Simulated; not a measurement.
# The perfect (6,3) C nanotube, part 2 of 4

Wanted: the relaxed geometry and the bands of the (6,3) C nanotube.

DFT PBE, plane waves, PAW; relaxation of a wire's period (the session's first sound run).

So far. Step 2 (The relaxed wire): The cell's length comes to 11.298 Å with spin left out.

**3. Bands of the perfect wire**

This step: DFT PBE, plane waves, PAW; bands of a perfect wire.

At the relaxed period the bands are computed along the axis; those that cross an energy going forward count the channels that a perfect wire would open there.

input.yaml

```yaml
crystal:
  lattice:
    - [13.014, 0.0, 0.0]
    - [0.0, 12.997, 0.0]
    - [0.0, 0.0, 11.298156221]
  atoms:
    - { symbol: C, position: [0.74260896, 0.500021743, 0.000110939] }
    - { symbol: C, position: [0.2600942, 0.463815539, 0.047508026] }
    - { symbol: C, position: [0.588666216, 0.726097274, 0.047507031] }
    - { symbol: C, position: [0.651219344, 0.310053853, 0.047508455] }
    - { symbol: C, position: [0.268161165, 0.571550689, 0.071540343] }
    - { symbol: C, position: [0.554019738, 0.263163949, 0.071540096] }
    - { symbol: C, position: [0.677804516, 0.66522779, 0.071539363] }
    - { symbol: C, position: [0.348716817, 0.310095019, 0.118936212] }
    - { symbol: C, position: [0.411403036, 0.726121173, 0.118936005] }
    - { symbol: C, position: [0.73989031, 0.463743134, 0.118936305] }
    - { symbol: C, position: [0.281438494, 0.394555387, 0.142969091] }
    - { symbol: C, position: [0.518093159, 0.74223141, 0.142967392] }
    - { symbol: C, position: [0.700457641, 0.363184313, 0.142968419] }
    - { symbol: C, position: [0.281438494, 0.605413655, 0.190364243] }
    - { symbol: C, position: [0.518093159, 0.257737632, 0.190365942] }
    - { symbol: C, position: [0.700457641, 0.636784729, 0.190364915] }
    - { symbol: C, position: [0.348716817, 0.689874023, 0.214397121] }
    - { symbol: C, position: [0.411403036, 0.273847869, 0.214397329] }
    - { symbol: C, position: [0.73989031, 0.536225908, 0.214397028] }
    - { symbol: C, position: [0.268161165, 0.428418353, 0.26179299] }
    - { symbol: C, position: [0.554019738, 0.736805093, 0.261793237] }
    - { symbol: C, position: [0.677804516, 0.334741252, 0.26179397] }
    - { symbol: C, position: [0.2600942, 0.536153503, 0.285825307] }
    - { symbol: C, position: [0.588666216, 0.273871768, 0.285826302] }
    - { symbol: C, position: [0.651219344, 0.689915189, 0.285824878] }
    - { symbol: C, position: [0.378737112, 0.710366081, 0.333222194] }
    - { symbol: C, position: [0.378669076, 0.289632901, 0.333221435] }
    - { symbol: C, position: [0.74260896, 0.499947299, 0.333222395] }
    - { symbol: C, position: [0.299577265, 0.363118249, 0.357254451] }
    - { symbol: C, position: [0.48183295, 0.742223891, 0.357253589] }
    - { symbol: C, position: [0.718589589, 0.394623123, 0.357254682] }
    - { symbol: C, position: [0.268184649, 0.571619719, 0.40465012] }
    - { symbol: C, position: [0.553948774, 0.263145568, 0.40465094] }
    - { symbol: C, position: [0.677854519, 0.665170657, 0.404650815] }
    - { symbol: C, position: [0.322145481, 0.665170657, 0.428682518] }
    - { symbol: C, position: [0.446051226, 0.263145568, 0.428682394] }
    - { symbol: C, position: [0.731815351, 0.571619719, 0.428683213] }
    - { symbol: C, position: [0.281410411, 0.394623123, 0.476078652] }
    - { symbol: C, position: [0.51816705, 0.742223891, 0.476079745] }
    - { symbol: C, position: [0.700422735, 0.363118249, 0.476078882] }
    - { symbol: C, position: [0.25739104, 0.499947299, 0.500110939] }
    - { symbol: C, position: [0.621262888, 0.710366081, 0.50011114] }
    - { symbol: C, position: [0.621330924, 0.289632901, 0.500111899] }
    - { symbol: C, position: [0.348780656, 0.689915189, 0.547508455] }
    - { symbol: C, position: [0.411333784, 0.273871768, 0.547507031] }
    - { symbol: C, position: [0.7399058, 0.536153503, 0.547508026] }
    - { symbol: C, position: [0.322195484, 0.334741252, 0.571539363] }
    - { symbol: C, position: [0.445980262, 0.736805093, 0.571540096] }
    - { symbol: C, position: [0.731838835, 0.428418353, 0.571540343] }
    - { symbol: C, position: [0.26010969, 0.536225908, 0.618936305] }
    - { symbol: C, position: [0.588596964, 0.273847869, 0.618936005] }
    - { symbol: C, position: [0.651283183, 0.689874023, 0.618936212] }
    - { symbol: C, position: [0.299542359, 0.636784729, 0.642968419] }
    - { symbol: C, position: [0.481906841, 0.257737632, 0.642967392] }
    - { symbol: C, position: [0.718561506, 0.605413655, 0.642969091] }
    - { symbol: C, position: [0.299542359, 0.363184313, 0.690364915] }
    - { symbol: C, position: [0.481906841, 0.74223141, 0.690365942] }
    - { symbol: C, position: [0.718561506, 0.394555387, 0.690364243] }
    - { symbol: C, position: [0.26010969, 0.463743134, 0.714397028] }
    - { symbol: C, position: [0.588596964, 0.726121173, 0.714397329] }
    - { symbol: C, position: [0.651283183, 0.310095019, 0.714397121] }
    - { symbol: C, position: [0.322195484, 0.66522779, 0.76179397] }
    - { symbol: C, position: [0.445980262, 0.263163949, 0.761793237] }
    - { symbol: C, position: [0.731838835, 0.571550689, 0.76179299] }
    - { symbol: C, position: [0.348780656, 0.310053853, 0.785824878] }
    - { symbol: C, position: [0.411333784, 0.726097274, 0.785826302] }
    - { symbol: C, position: [0.7399058, 0.463815539, 0.785825307] }
    - { symbol: C, position: [0.25739104, 0.500021743, 0.833222395] }
    - { symbol: C, position: [0.621330924, 0.710336141, 0.833221435] }
    - { symbol: C, position: [0.621262888, 0.289602961, 0.833222194] }
    - { symbol: C, position: [0.281410411, 0.605345919, 0.857254682] }
    - { symbol: C, position: [0.51816705, 0.257745151, 0.857253589] }
    - { symbol: C, position: [0.700422735, 0.636850793, 0.857254451] }
    - { symbol: C, position: [0.322145481, 0.334798385, 0.904650815] }
    - { symbol: C, position: [0.446051226, 0.736823474, 0.90465094] }
    - { symbol: C, position: [0.731815351, 0.428349323, 0.90465012] }
    - { symbol: C, position: [0.268184649, 0.428349323, 0.928683213] }
    - { symbol: C, position: [0.553948774, 0.736823474, 0.928682394] }
    - { symbol: C, position: [0.677854519, 0.334798385, 0.928682518] }
    - { symbol: C, position: [0.299577265, 0.636850793, 0.976078882] }
    - { symbol: C, position: [0.48183295, 0.257745151, 0.976079745] }
    - { symbol: C, position: [0.718589589, 0.605345919, 0.976078652] }
    - { symbol: C, position: [0.378669076, 0.710336141, 0.000111899] }
    - { symbol: C, position: [0.378737112, 0.289602961, 0.00011114] }
kpoints:
  mp_grid: { grid: [1, 1, 8] }
  band_path: { path: ["Γ", Z], npoints: 50 }
scf:
  occupations: { method: fermi_dirac, width: 0.05 }
hamiltonian:
  xc: pbe
output:
  dos: { e_range: [-5, 4] }
  write_potential: true
  write_density: true
  volumetric_format: npy
  elf: true
```

Started as:

```
dft run input.yaml --threads 4 --pin off --max-ram 16384MiB --backend cpu --events-out ev --progress --plain --runs-dir out
```

Numbers of over 12 decimals in the logs are rounded to 6 here.

Log:

```text
[...]
Crystal: 84 atoms, lattice volume = 1911.004 Å³
Basis set: ecut = 420 eV, 37365 PW (Γ)
Bands: 252, of which v1, the nominal top of the filled ones, is band 168 counted from 1 (167 counted from 0)
Symmetry: 4 space group operations
[...]
k-points: 5 of 8
[...]
SCF iter   1: F=—  HF=-21062.050672 eV  |F-HF|=—  |Δ(HF+E_count)|=         —  Δρ=2.97e-3  dr2=1.76e-1  ethr=1.77e-3  ⟨swp⟩=9.6  Hψ=6996  notcnv=0  defer=267
[...]
SCF iter   8: F=-21062.090329 eV  HF=-21062.090329 eV  |F-HF|=3.94e-8  |Δ(HF+E_count)|=   4.56e-8  Δρ=1.11e-6  dr2=5.51e-8  ethr=2.98e-11  ⟨swp⟩=29.8  Hψ=9730  notcnv=0
SCF 1 converged in 8 iterations: F = -21062.090329 eV  dr2 = 5.51e-8
[...]
NSCF: frozen V_eff on 51 k-points
WARN: pass on a band path, mesh or list of k-points: the 51 k-points are solved 20 at a time at the most, because the 14.40 GiB of host memory that the pass is priced against does not hold them all with the solver's workspace as planned. The pass can take longer, above all where fewer k-points are solved at a time than the run has threads. As a rule a larger memory budget leaves room for more at once. The budget is what a run with no `--max-ram-frac` typed is planned for, 0.8 of the host's memory or its container's limit. More memory there lifts it, and so does a share over 0.88 that is typed (of such a share the budget is ten elevenths): [rest of the remark cut]
WARN: The output density's exchange-correlation potential varies sharply where the density is thin. Do not read a vacuum level from v_tot or v_xc, or from such a field of the output density. On a cell that repeats whose density bears no net charge and no dipole along the vacuum's axis use v_es (v_loc + v_h of the components); under efield.dipole_correction with no amplitude use v_es + v_field, which holds any externa [...]
SCF converged after 8 iterations
Free energy (F): -21062.090329 eV
[...]
Internal energy: -21062.076543 eV  (E = F + TS)
E sigma→0 (E₀):  -21062.083436 eV
Entropy (-TS):   -0.013785 eV (-0.164 meV/atom)
Fermi energy:    0.196543 eV
[...]
--- Band table (eV; the first three rows and the last of 5) ---
  k-point 0: bands = [... 164 lower, -1.3697, -1.3697, -0.0229, -0.0229, 0.3926, 0.3926, 1.1530, 1.1530, ... 80 higher]
  k-point 1: bands = [... 164 lower, -1.4639, -1.3370, -0.4226, 0.0514, 0.3495, 0.7468, 1.0384, 1.1938, ... 80 higher]
  k-point 2: bands = [... 164 lower, -1.4239, -1.3194, -0.8486, -0.2640, 0.6769, 0.9263, 1.1095, 1.1191, ... 80 higher]
  k-point 4: bands = [... 164 lower, -1.5781, -1.5781, -0.8356, -0.8356, 0.8656, 0.8656, 1.2059, 1.2059, ... 80 higher]
```

Wall time 13 min (4 threads of AMD EPYC 9R14 (Zen 4), shared host); peak memory 13 GiB; 53 min of CPU time.

In the SCF lines HF is the Harris–Foulkes energy and dr2 the Hartree energy of the density residual, in eV; the loop may stop once dr2 is under the threshold and the program's other checks hold. Hψ counts applications of the Hamiltonian.

This step gave:

```yaml
energy_at_zero_smearing: -21062.0834 eV
band_gap: 0.05608 eV
```

Electronic bands along the path, in eV, zero at the Fermi level; v1 is the highest filled band, c1 the lowest empty one:

```csv
point,v4,v3,v2,v1,c1,c2,c3,c4
Γ,-1.57,-1.57,-0.22,-0.22,0.20,0.20,0.96,0.96
Z,-1.77,-1.77,-1.03,-1.03,0.67,0.67,1.01,1.01
```

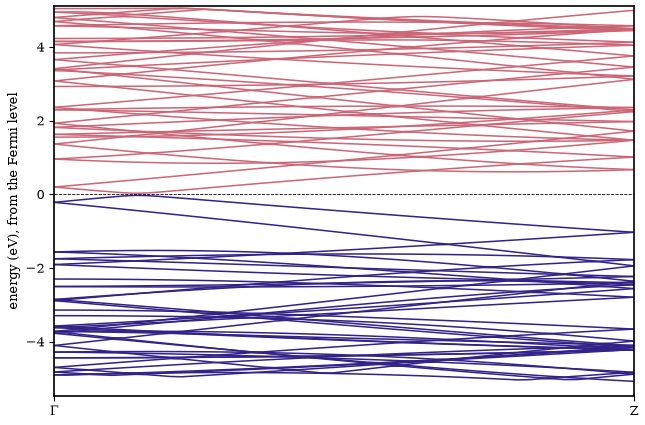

Electronic bands along the path; lines of filled and empty bands in two colours.

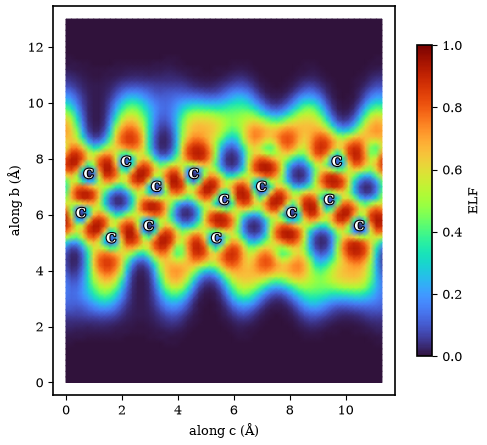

ELF in the cb plane at fractional x = 0.268, with atoms of C within 0.2 Å of it. It is the smooth field of the valence electrons, not physical close to the nuclei.

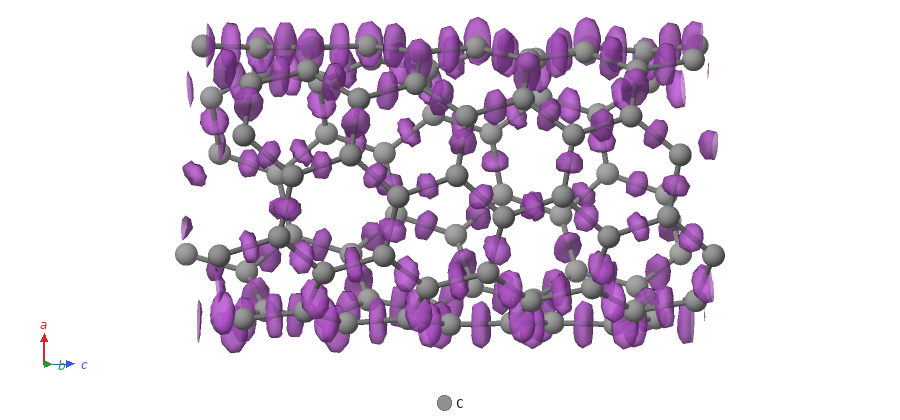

Surface of ELF = 0.85.

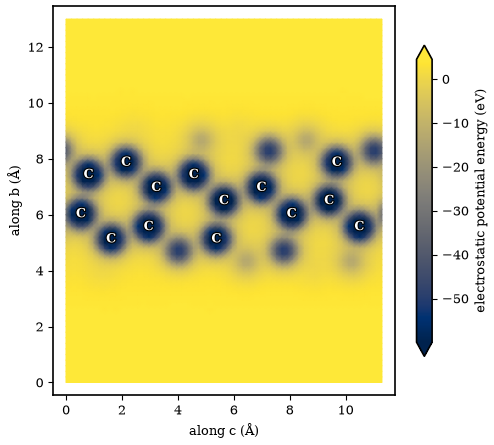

Electrostatic potential energy in the cb plane at fractional x = 0.268, with atoms of C within 0.2 Å of it. With pseudopotentials it is smooth inside the atoms' cores, unlike the true potential.

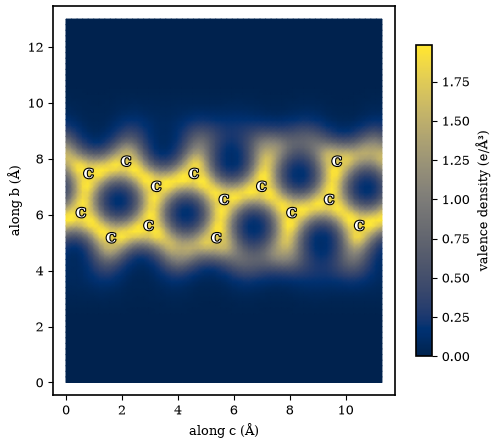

Valence density in the cb plane at fractional x = 0.268, with atoms of C within 0.2 Å of it. It is the smooth field of the valence electrons, not physical close to the nuclei.

The gap is 0.0561 eV, with spin left out.

The path shows a direct gap of 0.06 eV (valence top between Γ and Z, conduction bottom between Γ and Z).

**4. Levels at the same atoms, k-mesh 1×1×6**

This step: DFT LDA, plane waves, PAW; bands of a perfect wire at the PBE geometry.

The atoms stay at the PBE geometry and the functional changes. At fixed atoms LDA and the gradient-corrected functionals usually give like bands; this run checks that. Against the first PBE run of this kind, the mesh along the wire has 6 points against 8.

Changes to input.yaml since step 3:

```diff
@@ -91,3 +91,3 @@
 kpoints:
-  mp_grid: { grid: [1, 1, 8] }
+  mp_grid: { grid: [1, 1, 6] }
   band_path: { path: ["Γ", Z], npoints: 50 }
@@ -96,8 +96,2 @@
 hamiltonian:
-  xc: pbe
-output:
-  dos: { e_range: [-5, 4] }
-  write_potential: true
-  write_density: true
-  volumetric_format: npy
-  elf: true
+  xc: lda
```

Log:

```text
[...]
Crystal: 84 atoms, lattice volume = 1911.004 Å³
Basis set: ecut = 420 eV, 37365 PW (Γ)
Bands: 252, of which v1, the nominal top of the filled ones, is band 168 counted from 1 (167 counted from 0)
Symmetry: 4 space group operations
[...]
k-points: 4 of 6
[...]
SCF iter   1: F=—  HF=-20391.152609 eV  |F-HF|=—  |Δ(HF+E_count)|=         —  Δρ=3.84e-3  dr2=1.60e-1  ethr=1.77e-3  ⟨swp⟩=10.0  Hψ=5843  notcnv=0  defer=216
[...]
SCF iter   8: F=-20391.175285 eV  HF=-20391.175285 eV  |F-HF|=6.14e-8  |Δ(HF+E_count)|=   8.05e-9  Δρ=1.32e-6  dr2=7.45e-8  ethr=2.98e-11  ⟨swp⟩=30.2  Hψ=8077  notcnv=0
SCF 1 converged in 8 iterations: F = -20391.175285 eV  dr2 = 7.45e-8
[...]
SCF converged after 8 iterations
Free energy (F): -20391.175285 eV
[...]
Internal energy: -20391.167462 eV  (E = F + TS)
E sigma→0 (E₀):  -20391.171373 eV
Entropy (-TS):   -0.007823 eV (-0.093 meV/atom)
Fermi energy:    -0.085300 eV
[...]
--- Band table (eV) ---
  k-point 0: bands = [... 164 lower, -1.6368, -1.6368, -0.2969, -0.2969, 0.1165, 0.1165, 0.8619, 0.8619, ... 80 higher]
  k-point 1: bands = [... 164 lower, -1.7128, -1.6325, -0.8347, -0.3300, 0.1862, 0.5904, 0.7497, 0.8043, ... 80 higher]
  k-point 2: bands = [... 164 lower, -1.7029, -1.4387, -1.4156, -0.7366, 0.5403, 0.5911, 0.8875, 0.9583, ... 80 higher]
  k-point 3: bands = [... 164 lower, -1.8426, -1.8426, -1.1070, -1.1070, 0.5807, 0.5807, 0.9183, 0.9183, ... 80 higher]
```

Elapsed: 13 min, on 4 threads; peak memory 12 GiB; 52 min of CPU time.

This step gave:

| Quantity | Value |
| --- | --- |
| energy at zero smearing | -20391.1714 eV |
| band gap | 0.05914 eV |

Electronic bands along the path, in eV, zero at the Fermi level; v1 is the highest filled band, c1 the lowest empty one:

```csv
point,v4,v3,v2,v1,c1,c2,c3,c4
Γ,-1.55,-1.55,-0.21,-0.21,0.20,0.20,0.95,0.95
Z,-1.76,-1.76,-1.02,-1.02,0.67,0.67,1.00,1.00
```

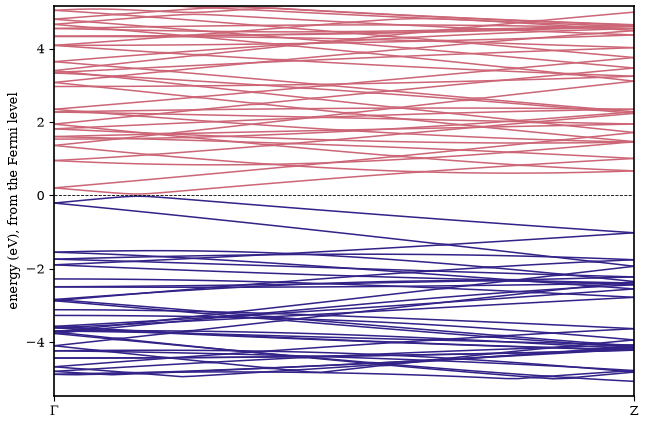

Electronic bands along the path; lines of filled and empty bands in two colours.

The gap is 0.0591 eV, against 0.0561 eV under PBE at the relaxed period.

**5. Levels at the same atoms, k-mesh 1×1×6 (run 2)**

This step: DFT PBEsol, plane waves, PAW; bands of a perfect wire at the PBE geometry.

The atoms stay at the PBE geometry and the functional changes. At fixed atoms LDA and the gradient-corrected functionals usually give like bands; this run checks that. Against the first PBE run of this kind, the mesh along the wire has 6 points against 8.

Changes to input.yaml since step 4:

```diff
@@ -96,2 +96,2 @@
 hamiltonian:
-  xc: lda
+  xc: pbesol
```

Log:

```text
[...]
Crystal: 84 atoms, lattice volume = 1911.004 Å³
Basis set: ecut = 420 eV, 37365 PW (Γ)
Bands: 252, of which v1, the nominal top of the filled ones, is band 168 counted from 1 (167 counted from 0)
Symmetry: 4 space group operations
[...]
k-points: 4 of 6
[...]
Fermi energy:    0.129970 eV
[...]
--- Band table (eV) ---
  k-point 0: bands = [... 164 lower, -1.4332, -1.4332, -0.0839, -0.0839, 0.3334, 0.3334, 1.0855, 1.0855, ... 80 higher]
  k-point 1: bands = [... 164 lower, -1.5056, -1.4293, -0.6253, -0.1150, 0.4027, 0.8105, 0.9720, 1.0137, ... 80 higher]
  k-point 2: bands = [... 164 lower, -1.4976, -1.2297, -1.2089, -0.5241, 0.7477, 0.8126, 1.0907, 1.1799, ... 80 higher]
  k-point 3: bands = [... 164 lower, -1.6393, -1.6393, -0.8964, -0.8964, 0.7860, 0.7860, 1.1450, 1.1450, ... 80 higher]
[key lines of the parts left out:]
SCF converged after 8 iterations
Free energy (F): -20704.780596 eV
```

Wall time 13 min (4 threads); peak memory 12 GiB.

The electronic bands at the labelled points (eV, zero at the Fermi level; v1 is the highest filled band, c1 the lowest empty one):

```csv
point,v4,v3,v2,v1,c1,c2,c3,c4
Γ,-1.56,-1.56,-0.21,-0.21,0.20,0.20,0.96,0.96
Z,-1.77,-1.77,-1.03,-1.03,0.66,0.66,1.01,1.01
```

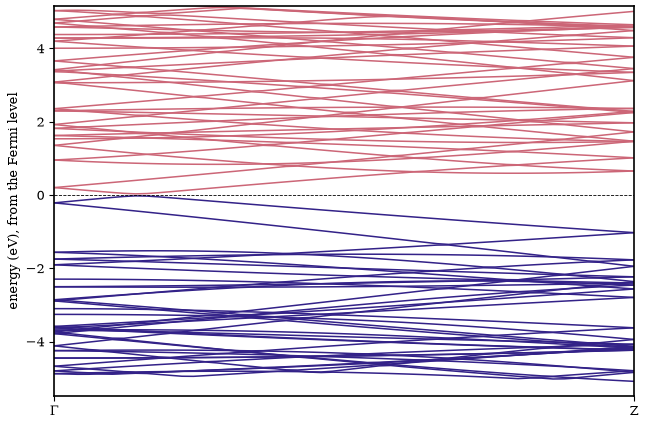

Electronic bands along the path; lines of filled and empty bands in two colours.

The gap is 0.0547 eV, against 0.0561 eV under PBE at the relaxed period.

**6. Another level of theory, cutoff 500 eV, k-mesh 1×1×6**

This step: DFT r2SCAN, plane waves, PAW; bands of a perfect wire at the PBE geometry.

The atoms stay at the PBE geometry and the functional changes. r2SCAN also reads the kinetic-energy density; it often gives larger moments and wider gaps than PBE, at a higher cost. Against the first PBE run of this kind, the cutoff is 500 eV against 420 and the mesh along the wire has 6 points against 8.

Changes to input.yaml since step 5:

```diff
@@ -96,2 +96,2 @@
 hamiltonian:
-  xc: pbesol
+  xc: r2scan
```

Log:

```text
[...]
Crystal: 84 atoms, lattice volume = 1911.004 Å³
Basis set: ecut = 500 eV, 48525 PW (Γ), exchange–correlation on 384×384×360 points (64 copies of the dense FFT grid, shifted against one another)
Bands: 252, of which v1, the nominal top of the filled ones, is band 168 counted from 1 (167 counted from 0)
Symmetry: 4 space group operations
[...]
k-points: 4 of 6
[...]
Fermi energy:    0.166668 eV
[...]
--- Band table (eV) ---
  k-point 0: bands = [... 164 lower, -1.4979, -1.4979, -0.0613, -0.0613, 0.3842, 0.3842, 1.2044, 1.2044, ... 80 higher]
  k-point 1: bands = [... 164 lower, -1.5765, -1.4948, -0.6356, -0.0944, 0.4568, 0.8939, 1.0868, 1.1415, ... 80 higher]
  k-point 2: bands = [... 164 lower, -1.5709, -1.2819, -1.2529, -0.5306, 0.8629, 0.8953, 1.2187, 1.3067, ... 80 higher]
  k-point 3: bands = [... 164 lower, -1.7217, -1.7217, -0.9272, -0.9272, 0.9014, 0.9014, 1.2530, 1.2530, ... 80 higher]
[key lines of the parts left out:]
SCF converged after 9 iterations
Free energy (F): -21120.659055 eV
```

Elapsed: 19 min, on 4 threads; peak memory 12 GiB.

Electronic bands along the path, in eV, zero at the Fermi level; v1 is the highest filled band, c1 the lowest empty one:

```csv
point,v4,v3,v2,v1,c1,c2,c3,c4
Γ,-1.66,-1.66,-0.23,-0.23,0.22,0.22,1.04,1.04
Z,-1.89,-1.89,-1.09,-1.09,0.73,0.73,1.09,1.09
```

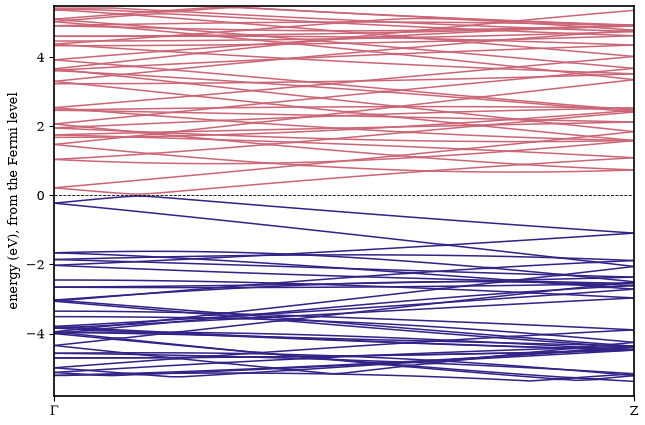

Electronic bands along the path; lines of filled and empty bands in two colours.

The gap is 0.0582 eV, against 0.0561 eV under PBE at the relaxed period.

(Part 2 of 4 ends here.)

[Logs are printed without paths, hosts, clocks, repeated set-up lines and the standing remarks that a program may print on its own settings, such as how far it seeks lower states.]

[Hosts, paths, dates, database ids (printed as entryN), source tags and the programs' standing remarks are cut or masked in the printed files.]
